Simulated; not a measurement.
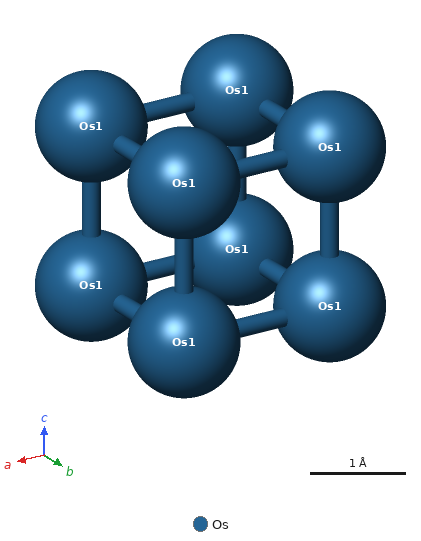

Fig. 1: The structure as given in the input (ball-and-stick view of the cell of the calculation, seen at an oblique angle; atoms are numbered from 1 in the order of the input). An atom can appear more than once, as a periodic image.

Run report: Os, geometry relaxation

The run: geometry relaxation of Os (Pm-3m, 1 atom in the cell). Method and program: DFT, PBE, PAW with the program's default frozen-core files, scalar-relativistic, no spin polarisation.

The structure was built on a prototype by a generator; it need not be a known phase. Its volume is 0.42 times that of the source entry. It belongs to a series of runs on one base structure; here: sc relaxed under pressure, PAW files. Figures and captions count atoms from 1; the log counts them from 0 in places.

Input
```yaml
crystal:
  lattice:
    - [1.817176604, 0.0, 0.0]
    - [0.0, 1.817176604, 0.0]
    - [0.0, 0.0, 1.817176604]
  atoms:
    - { symbol: Os, position: [0.0, 0.0, 0.0] }
kpoints:
  mp_grid: { grid: [20, 20, 20] }
scf:
  occupations: { method: fermi_dirac, width: 0.1 }
hamiltonian:
  xc: pbe
  pseudopotentials: { kind: paw }
output:
  forces: true
  stress: true
  eigenvalues: true
relax:
  f_tol: 0.005
  max_steps: 40
  cell: { p_target: 2400.0, stress_tol: 1.2 }
```

Run on 1 thread of Arm Neoverse V2, 112 GiB of memory available, shared host.

Run as:
```bash
dft run input.yaml --threads 1 --pin off --max-ram 3584MiB --backend cpu --events-out ev --progress --plain --runs-dir out
```

What the program printed
```
Engine: dft, aarch64-unknown-linux-gnu
Pseudopotentials: kind: paw
Pseudopotential: Os, paw, valence charge 16, recommended cutoff 420 eV (normal), Os.paw
Functional definition: PBE
  parameter kappa = 0.804
  parameter beta = 0.06672455060314922
  exchange = pbe_x(kappa = kappa, mu = beta*pi^2/3)
  correlation = pbe_c(beta = beta)
Crystal: 1 atoms, lattice volume = 6.001 Å³
Basis set: ecut = 420 eV, 123 PW (Γ), exchange–correlation on 30×30×30 points (8 copies of the dense FFT grid, shifted against one another)
Bands: 12, of which v1, the nominal top of the filled ones, is band 8 counted from 1 (7 counted from 0)
Symmetry: 48 space group operations
Space group: Pm-3m (ITA 221), of the structure as read, at distance tolerance 1.8e-5 Å
k-points: 286 of 8000
Non-local potential: Os, projectors of the file, l = 0: 3, l = 1: 2, l = 2: 2, l = 3: 1
PAW form: soft (Blöchl's): semilocal exchange-correlation on the pseudo side does not see the compensation charge
PAW one-centre angular grid: Os, 590 points (default); XC on 64 Gauss nodes
Initial density: superposition of atomic densities (neutral atoms: chi_scale 0, normalization atom), corrected by the library's trained network
Initial wavefunctions: pseudopotential atomic-orbital guess
Functional: x = pbe(κ = 0.804, μ = 0.2195149727645171), c = pbe(β = 0.06672455060314922)
SCF iter   1: F=—  HF=-11361.616489 eV  |F-HF|=—  |Δ(HF+E_count)|=         —  Δρ=8.33e-1  dr2=2.89e1  ethr=1.77e-3  ⟨swp⟩=5.9  Hψ=22807  notcnv=0
preconditioner: auto → none  [metal: Δε(μ)=0.013 eV  Ē_g=26.329 eV  σ=0.100 eV  W_gap=0.03  n_scr=0 (ndim 8)  ℏωp=42.9 eV  f_vac=0.000  D(μ)=0.36/eV (n_scr^D=0)]
SCF iter   2: F=—  HF=-11347.734518 eV  |F-HF|=—  |Δ(HF+E_count)|=    1.39e1  Δρ=2.39e-1  dr2=1.72e0  ethr=1.77e-3  ⟨swp⟩=4.0  Hψ=11984  notcnv=0  defer=39
SCF iter   3: F=—  HF=-11347.214482 eV  |F-HF|=—  |Δ(HF+E_count)|=   5.20e-1  Δρ=5.53e-2  dr2=4.22e-2  ethr=1.77e-3  ⟨swp⟩=3.4  Hψ=9092  notcnv=0  defer=41
SCF iter   4: F=—  HF=-11347.225531 eV  |F-HF|=—  |Δ(HF+E_count)|=   1.10e-2  Δρ=4.26e-3  dr2=3.05e-4  ethr=2.64e-4  ⟨swp⟩=2.3  Hψ=5726  notcnv=0  defer=43
SCF iter   5: F=—  HF=-11347.225675 eV  |F-HF|=—  |Δ(HF+E_count)|=   1.44e-4  Δρ=5.82e-4  dr2=4.28e-6  ethr=1.91e-6  ⟨swp⟩=2.6  Hψ=5505  notcnv=0  defer=43
SCF iter   6: F=—  HF=-11347.225735 eV  |F-HF|=—  |Δ(HF+E_count)|=   5.99e-5  Δρ=1.00e-4  dr2=2.21e-7  ethr=6.25e-10  ⟨swp⟩=8.1  Hψ=21048  notcnv=0
SCF iter   7: F=-11347.225735 eV  HF=-11347.225735 eV  |F-HF|=7.18e-9  |Δ(HF+E_count)|=   1.10e-7  Δρ=2.23e-5  dr2=9.71e-9  ethr=6.25e-10  ⟨swp⟩=4.5  Hψ=11296  notcnv=0
SCF 1 converged in 7 iterations: F = -11347.225735 eV  dr2 = 9.71e-9
  greatest PAW one-centre occupation: 1.037 electrons in one spin orbital (limit 2), on the Os atom at site 0 (counted from 0), in its partial waves of l = 1
relax step   1: F+E_penalty+E_count = -11347.22573516 eV  Δ(F+E_penalty+E_count) = +0.000e0 eV  max|allowed force component| = 0.000e0 eV/Å  Δτ_max = 0.0000 Å  P = +2687.706 GPa  Ω = 6.001 Å³  (7 SCF iters, dr2 threshold 1.00e-7 eV, accepted)
Crystal: 1 atoms, lattice volume = 6.922 Å³
Basis set: ecut = 420 eV, 147 PW (Γ), exchange–correlation on 30×30×30 points (8 copies of the dense FFT grid, shifted against one another)
Initial density: handed on by an earlier stage of this run
Initial wavefunctions: those handed on with the density
iter 1 solved again at ethr=3.12e-4 eV; its pass at ethr=3.10e-3 eV (dr2=5.00e-2 eV) is discarded
SCF iter   1: F=—  HF=-11359.550339 eV  |F-HF|=—  |Δ(HF+E_count)|=         —  Δρ=3.19e-2  dr2=5.12e-2  ethr=3.12e-4  ⟨swp⟩=1.0  Hψ=24375  notcnv=0
preconditioner: auto → none  [metal: Δε(μ)=0.075 eV  Ē_g=22.500 eV  σ=0.100 eV  W_gap=0.18  n_scr=0 (ndim 8)  ℏωp=39.9 eV  f_vac=0.000  D(μ)=0.38/eV (n_scr^D=0)]
SCF iter   2: F=—  HF=-11359.542929 eV  |F-HF|=—  |Δ(HF+E_count)|=   7.41e-3  Δρ=6.76e-3  dr2=1.82e-3  ethr=3.12e-4  ⟨swp⟩=2.5  Hψ=6172  notcnv=0
SCF iter   3: F=—  HF=-11359.547562 eV  |F-HF|=—  |Δ(HF+E_count)|=   4.63e-3  Δρ=1.44e-3  dr2=3.04e-5  ethr=1.14e-5  ⟨swp⟩=2.1  Hψ=5312  notcnv=0
SCF iter   4: F=—  HF=-11359.548079 eV  |F-HF|=—  |Δ(HF+E_count)|=   5.16e-4  Δρ=1.89e-4  dr2=9.40e-7  ethr=1.90e-7  ⟨swp⟩=2.1  Hψ=5682  notcnv=0
SCF iter   5: F=-11359.548146 eV  HF=-11359.548146 eV  |F-HF|=3.51e-9  |Δ(HF+E_count)|=   6.69e-5  Δρ=3.72e-5  dr2=1.56e-8  ethr=6.25e-10  ⟨swp⟩=7.0  Hψ=17920  notcnv=0
SCF 2 converged in 5 iterations: F = -11359.548146 eV  dr2 = 1.56e-8
  greatest PAW one-centre occupation: 1.024 electrons in one spin orbital (limit 2), on the Os atom at site 0 (counted from 0), in its partial waves of l = 1
relax step   2: F+E_penalty+E_count = -11359.54814567 eV  Δ(F+E_penalty+E_count) = -1.232e1 eV  max|allowed force component| = 0.000e0 eV/Å  Δτ_max = 0.0000 Å  P = +1695.046 GPa  Ω = 6.922 Å³  energy of the carried Pulay correction = -5.370e-3 eV  (5 SCF iters, dr2 threshold 1.00e-7 eV, rejected (line search))
Crystal: 1 atoms, lattice volume = 6.241 Å³
iter 1 solved again at ethr=1.24e-4 eV; its pass at ethr=3.10e-3 eV (dr2=1.99e-2 eV) is discarded
SCF iter   1: F=—  HF=-11351.015040 eV  |F-HF|=—  |Δ(HF+E_count)|=         —  Δρ=2.20e-2  dr2=2.03e-2  ethr=1.24e-4  ⟨swp⟩=1.0  Hψ=24829  notcnv=0
preconditioner: auto → none  [metal: Δε(μ)=0.072 eV  Ē_g=24.477 eV  σ=0.100 eV  W_gap=0.18  n_scr=0 (ndim 8)  ℏωp=42.0 eV  f_vac=0.000  D(μ)=0.31/eV (n_scr^D=0)]
SCF iter   2: F=—  HF=-11351.013809 eV  |F-HF|=—  |Δ(HF+E_count)|=   1.23e-3  Δρ=4.72e-3  dr2=7.44e-4  ethr=1.24e-4  ⟨swp⟩=2.5  Hψ=6137  notcnv=0
SCF iter   3: F=—  HF=-11351.016204 eV  |F-HF|=—  |Δ(HF+E_count)|=   2.40e-3  Δρ=8.56e-4  dr2=8.85e-6  ethr=4.65e-6  ⟨swp⟩=2.0  Hψ=5398  notcnv=0
SCF iter   4: F=—  HF=-11351.016436 eV  |F-HF|=—  |Δ(HF+E_count)|=   2.32e-4  Δρ=1.22e-4  dr2=3.37e-7  ethr=5.53e-8  ⟨swp⟩=2.0  Hψ=5711  notcnv=0
SCF iter   5: F=—  HF=-11351.016503 eV  |F-HF|=—  |Δ(HF+E_count)|=   6.66e-5  Δρ=1.95e-5  dr2=4.41e-9  ethr=3.60e-11  ⟨swp⟩=5.6  Hψ=19814  notcnv=0
SCF iter   6: F=-11351.016503 eV  HF=-11351.016503 eV  |F-HF|=7.28e-12  |Δ(HF+E_count)|=   1.34e-9  Δρ=9.56e-7  dr2=1.62e-11  ethr=2.75e-11  ⟨swp⟩=2.7  Hψ=10973  notcnv=0
SCF 3 converged in 6 iterations: F = -11351.016503 eV  dr2 = 1.62e-11
  greatest PAW one-centre occupation: 1.033 electrons in one spin orbital (limit 2), on the Os atom at site 0 (counted from 0), in its partial waves of l = 1
relax step   3: F+E_penalty+E_count = -11351.01650255 eV  Δ(F+E_penalty+E_count) = -3.791e0 eV  max|allowed force component| = 0.000e0 eV/Å  Δτ_max = 0.0000 Å  P = +2370.130 GPa  Ω = 6.241 Å³  energy of the carried Pulay correction = -1.481e-3 eV  (6 SCF iters, accepted)
Crystal: 1 atoms, lattice volume = 6.217 Å³
iter 1 solved again at ethr=2.64e-7 eV; its pass at ethr=3.10e-3 eV (dr2=4.23e-5 eV) is discarded
SCF iter   1: F=—  HF=-11350.655447 eV  |F-HF|=—  |Δ(HF+E_count)|=         —  Δρ=8.55e-4  dr2=3.03e-5  ethr=2.64e-7  ⟨swp⟩=2.3  Hψ=21759  notcnv=0
preconditioner: auto → none  [metal: Δε(μ)=0.061 eV  Ē_g=24.561 eV  σ=0.100 eV  W_gap=0.15  n_scr=0 (ndim 8)  ℏωp=42.1 eV  f_vac=0.000  D(μ)=0.30/eV (n_scr^D=0)]
SCF iter   2: F=—  HF=-11350.655513 eV  |F-HF|=—  |Δ(HF+E_count)|=   6.54e-5  Δρ=1.86e-4  dr2=1.10e-6  ethr=1.89e-7  ⟨swp⟩=2.6  Hψ=5399  notcnv=0
SCF iter   3: F=—  HF=-11350.655517 eV  |F-HF|=—  |Δ(HF+E_count)|=   3.77e-6  Δρ=3.05e-5  dr2=9.71e-9  ethr=6.25e-10  ⟨swp⟩=6.7  Hψ=17276  notcnv=0
SCF iter   4: F=-11350.655517 eV  HF=-11350.655517 eV  |F-HF|=6.00e-11  |Δ(HF+E_count)|=   3.67e-7  Δρ=3.45e-6  dr2=1.68e-10  ethr=6.07e-11  ⟨swp⟩=4.0  Hψ=11093  notcnv=0
SCF 4 converged in 4 iterations: F = -11350.655517 eV  dr2 = 1.68e-10
relax step   4: F+E_penalty+E_count = -11350.65551693 eV  Δ(F+E_penalty+E_count) = +3.610e-1 eV  max|allowed force component| = 0.000e0 eV/Å  Δτ_max = 0.0000 Å  P = +2399.758 GPa  Ω = 6.217 Å³  energy of the carried Pulay correction = -1.334e-3 eV  (4 SCF iters, dr2 threshold 1.00e-7 eV, accepted)
Initial wavefunctions: pseudopotential atomic-orbital guess (no wavefunctions were taken with the density)
iter 1 solved again at ethr=9.99e-9 eV; its pass at ethr=3.10e-3 eV (dr2=1.60e-6 eV) is discarded
SCF iter   1: F=—  HF=-11350.656812 eV  |F-HF|=—  |Δ(HF+E_count)|=         —  Δρ=6.82e-4  dr2=1.29e-6  ethr=9.99e-9  ⟨swp⟩=3.3  Hψ=29604  notcnv=0
preconditioner: auto → none  [metal: Δε(μ)=0.063 eV  Ē_g=24.561 eV  σ=0.100 eV  W_gap=0.16  n_scr=0 (ndim 8)  ℏωp=42.1 eV  f_vac=0.000  D(μ)=0.30/eV (n_scr^D=0)]
SCF iter   2: F=—  HF=-11350.656887 eV  |F-HF|=—  |Δ(HF+E_count)|=   7.46e-5  Δρ=3.40e-4  dr2=2.97e-7  ethr=8.07e-9  ⟨swp⟩=1.8  Hψ=5096  notcnv=0
SCF iter   3: F=-11350.656889 eV  HF=-11350.656889 eV  |F-HF|=6.83e-9  |Δ(HF+E_count)|=   2.93e-6  Δρ=1.81e-5  dr2=2.19e-9  ethr=3.60e-11  ⟨swp⟩=4.7  Hψ=16038  notcnv=0
SCF 5 converged in 3 iterations: F = -11350.656889 eV  dr2 = 2.19e-9
relax step   5: F+E_penalty+E_count = -11350.65688949 eV  Δ(F+E_penalty+E_count) = -1.373e-3 eV  max|allowed force component| = 0.000e0 eV/Å  Δτ_max = 0.0000 Å  P = +2399.761 GPa  Ω = 6.217 Å³  stress off target by 2.39e-1 GPa  SCF on the basis re-selected at this cell (its energy is not comparable with the rows above)  (3 SCF iters)
```

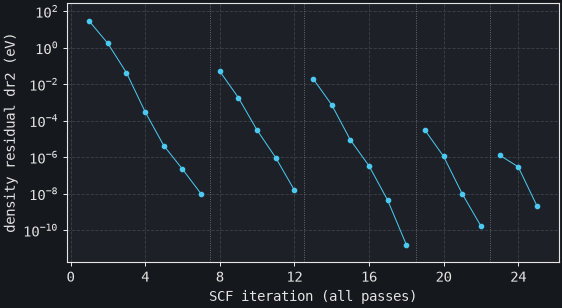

Fig. 2: Convergence of the self-consistent field: density residual dr2 against the SCF iteration. The dotted lines part the SCF passes of the relaxation: geometry steps, rejected trials and re-solves on a re-selected basis. The 5 passes take 3 to 7 iterations each, 25 in all.

```
basis re-selected at this cell: Δ(F+E_penalty+E_count) = -1.373e-3 eV, ΔP = +0.003 GPa vs the last step (what re-selecting the basis moved, of the pressure what is left beyond the Pulay correction that the steps carried, after the strain that the cell walked since its last selection, with what the two solves' SCF thresholds leave and, on support functions, any second-order correction that the steps lacked; it is no measure of the basis error at this ecutwfc). This SCF's stress stands 2.39e-1 GPa from its target on what of the cell is left free (relax.cell.stress_tol is 1.20e0 GPa) and its largest allowed force component is 0.00e0 eV/Å (relax.f_tol is 5.00e-3 eV/Å): within both
SCF converged after 3 iterations
Free energy (F): -11350.656889 eV
Harris-Foulkes:  -11350.656889 eV  (|F-HF|=6.83e-9)
Internal energy: -11350.646788 eV  (E = F + TS)
E sigma→0 (E₀):  -11350.651839 eV
Entropy (-TS):   -0.010102 eV (-10.102 meV/atom)
Fermi energy:    63.968315 eV
--- Per-component energies (eV) ---
  E_band       = 438.873008
  E_kinetic    = 664.058238
  E_local      = -47.258985  (includes V_loc(G=0)·N_el)
  E_nonlocal   = 25.950825
  E_hartree    = 173.249122
  E_xc         = -288.605437
  E_vxc        = -313.003858  (∫ρ·V_xc dr)
  E_paw        = -9033.966382  (= ΣΔE_a)
  E_vpaw       = -237.372412  (= ΣTr[D̂ρ^β])
  E_aug_tail   = -0.000072  (compensation charges beyond the density's cutoff)
  E_ewald      = -2844.074098
  E_smearing   = -0.010102  (= −TS)
  E_closure    = 0.000000  (closes the sum)
  Σ components = -11350.656889   (vs F -11350.656889, Δ=0.00e0)
--- Forces (eV/Å), atoms counted from 1 ---
  atom   1  Os    -0.00000000    -0.00000000     0.00000000
  max |Σ_I F_I| component: 1.03e-32 eV/Å
--- Stress (GPa, compression-positive) ---
     2399.761148       0.000000       0.000000
        0.000000    2399.761148       0.000000
        0.000000       0.000000    2399.761148
  P = ⅓ Tr σ = 2399.7611 GPa (23997.611 kbar)
--- Band table (eV; the first three rows and the last of 286) ---
  k-point 0: bands = ["-31.0024", "17.0471", "17.0471", "17.0471", "43.2133", "43.2133", "46.3906", "72.5997", "72.5997", "72.5997", "87.4618", "87.4618"]
  k-point 1: bands = ["-30.9485", "16.5425", "17.0830", "17.0830", "43.2769", "43.7188", "46.7098", "71.8830", "71.8830", "72.6452", "86.4809", "88.0780"]
  k-point 2: bands = ["-30.7909", "15.1895", "17.1883", "17.1883", "43.4640", "44.8003", "47.9280", "70.1016", "70.1016", "72.7783", "84.2476", "89.4917"]
  k-point 285: bands = ["-23.7935", "8.3312", "8.3312", "8.3312", "42.9984", "42.9984", "42.9984", "61.7055", "84.4865", "84.4865", "98.5073", "98.5073"]
--- Relaxed structure (4 steps of the walk, 3 accepted, 1 SCFs on fresh bases) ---
  F+E_penalty+E_count = -11350.65688949 eV   max|allowed force component| = 0.000e0 eV/Å   (the final SCF, on the basis selected at the relaxed cell)
  cell:  # Å, volume = 6.2169 Å³
    - [1.8387629089048925, 1.845682863371101e-34, 8.024708101613481e-36]
    - [1.845682863371101e-34, 1.8387629089048925, 0.0]
    - [8.024708101613481e-36, 0.0, 1.8387629089048925]
  atoms:
    - { symbol: Os, position: [0.0, 0.0, 0.0] }
```

Trajectory as extended XYZ (Å, eV, eV/Å), 5 frames, from step=1 to step=5
```
1
Lattice="1.8172 0.0000 0.0000 0.0000 1.8172 0.0000 0.0000 0.0000 1.8172" Properties=species:S:1:pos:R:3:forces:R:3 step=1 energy=-11347.22573 pressure_GPa=2687.71
Os    0.0000    0.0000    0.0000    0.0000   0.0000   0.0000
1
Lattice="1.9058 0.0000 0.0000 0.0000 1.9058 0.0000 0.0000 0.0000 1.9058" Properties=species:S:1:pos:R:3:forces:R:3 step=2 energy=-11359.54815 pressure_GPa=1695.05 accepted=F
Os    0.0000    0.0000    0.0000    0.0000   0.0000   0.0000
1
Lattice="1.8412 0.0000 0.0000 0.0000 1.8412 0.0000 0.0000 0.0000 1.8412" Properties=species:S:1:pos:R:3:forces:R:3 step=3 energy=-11351.01650 pressure_GPa=2370.13
Os    0.0000    0.0000    0.0000    0.0000   0.0000   0.0000
1
Lattice="1.8388 0.0000 0.0000 0.0000 1.8388 0.0000 0.0000 0.0000 1.8388" Properties=species:S:1:pos:R:3:forces:R:3 step=4 energy=-11350.65552 pressure_GPa=2399.76
Os    0.0000    0.0000    0.0000    0.0000   0.0000   0.0000
1
Lattice="1.8388 0.0000 0.0000 0.0000 1.8388 0.0000 0.0000 0.0000 1.8388" Properties=species:S:1:pos:R:3:forces:R:3 step=5 energy=-11350.65689 pressure_GPa=2399.76
Os    0.0000    0.0000    0.0000    0.0000   0.0000   0.0000
```

Summary

| quantity | value |
| --- | --- |
| outcome | converged |
| space group (tolerance 0.01 Å) | Pm-3m (221) |
| electrons treated | 16 |
| free energy | −11350.6569 eV |
| Fermi energy | 63.968 eV |
| pressure | 2399.76 GPa |
| final volume | 6.22 Å³ |
| largest force (length of the vector) at the end | under 0.001 eV/Å |
| final cell | a = 1.839 Å, b = 1.839 Å, c = 1.839 Å, α = 90.00°, β = 90.00°, γ = 90.00° |
| wall time | 11 s |
| peak memory | 0.29 GiB |

Remarks

Spin–orbit coupling is left out, which matters for Os. The cell was relaxed to the target pressure of the input; what is minimised is then the enthalpy E + pV.
